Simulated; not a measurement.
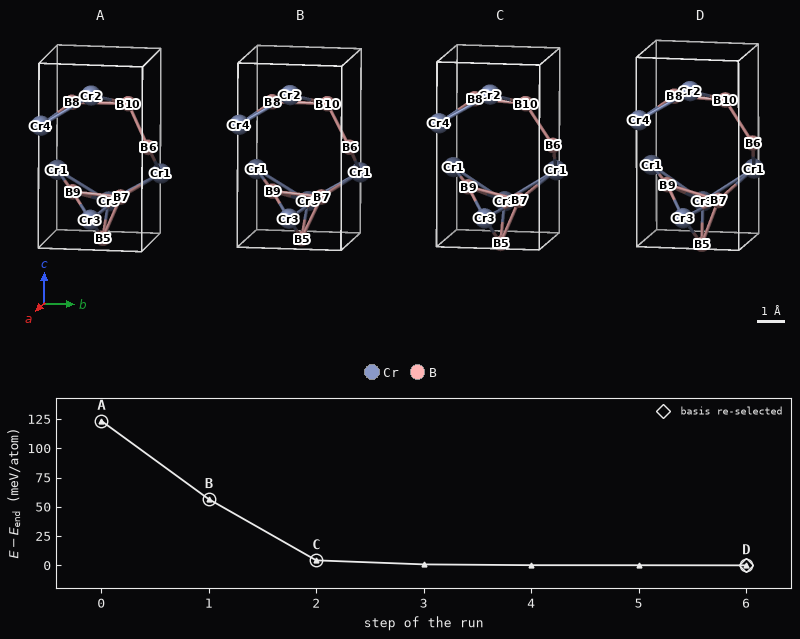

Frames of a relaxation of a crystal of Cr2B3 (a generated structure, set up in P1) (coarse preliminary run), marked on the history of the run. Style: ball-and-stick. Shown: the cell of the calculation, slightly off an axis.

The calculation used DFT PBE, scalar-relativistic, plane waves, PAW. (plane-wave cutoff 420 eV; k-point mesh 6 × 6 × 4; occupations gaussian; smearing width 0.2 eV; no spin polarisation; cell and atoms relaxed; force threshold 0.025 eV/Å; at most 60 steps)

What happens along the run?

Answer. After 5 accepted moves (6 points after the start) the energy has fallen by 123 meV per atom. Largest force component: 3.2 eV/Å at the start, 0.0066 eV/Å at the end. The pressure goes from 1.49 to −0.02 GPa. At 1 point the geometry stayed and the basis and grid were re-selected for the new cell (energy shift of 0.1 meV per atom at most each time). The atom that moves furthest relative to the cell is B6 (0.28 Å roughly along [−1 3 0]). By element the largest moves are B 0.28 Å, Cr 0.25 Å. The volume changes by −0.2 %, with a 3.632 → 3.587 Å (−1.2 %), b 3.978 → 3.911 Å (−1.7 %), c 7.024 → 7.210 Å (+2.7 %), α 89.5° → 90.0°, β 91.4° → 90.0°, γ 88.0° → 90.0°. Among the contacts that change: B5–B9 2.072 → 2.592 Å, B6–B7 2.213 → 2.593 Å, B5–B8 2.223 → 1.912 Å, B6–B9 2.091 → 1.811 Å. Bond angles that change, for instance: B7–B9–B7 172.5° → 149.4°, Cr1–B6–B10 130.7° → 114.0°, Cr3–B5–Cr3 119.7° → 106.1°. The space group (tolerance 0.01 Å) goes from P1 (No. 1) to Pmc2_1 (No. 26). The run took 4.6 min on 1 thread of Arm Neoverse V2, with other jobs on the host, peak memory 0.54 GiB. From step 0 to 1: B6 moves most (0.07 Å), volume −0.7 %, energy −66.9 meV per atom. From step 1 to 2: B atoms move most (0.20 Å), volume −0.5 %, energy −52.3 meV per atom. From step 2 to 6: Cr and B atoms move most (0.06 Å), volume +1.0 %, energy −4.3 meV per atom.

| step | E − E(0), meV/atom | largest force component, eV/Å | pressure, GPa | volume, Å³/atom | note |
| --- | --- | --- | --- | --- | --- |
| 0 | 0.00 | 3.1575 | 1.49 | 10.138 |  |
| 1 | -66.90 | 1.9022 | 1.13 | 10.063 |  |
| 2 | -119.17 | 0.2009 | 0.85 | 10.018 |  |
| 3 | -122.63 | 0.1927 | -0.06 | 10.130 |  |
| 4 | -123.30 | 0.0273 | -0.08 | 10.110 |  |
| 5 | -123.34 | 0.0061 | -0.04 | 10.116 |  |
| 6 | -123.45 | 0.0066 | -0.02 | 10.116 | same geometry, new basis |
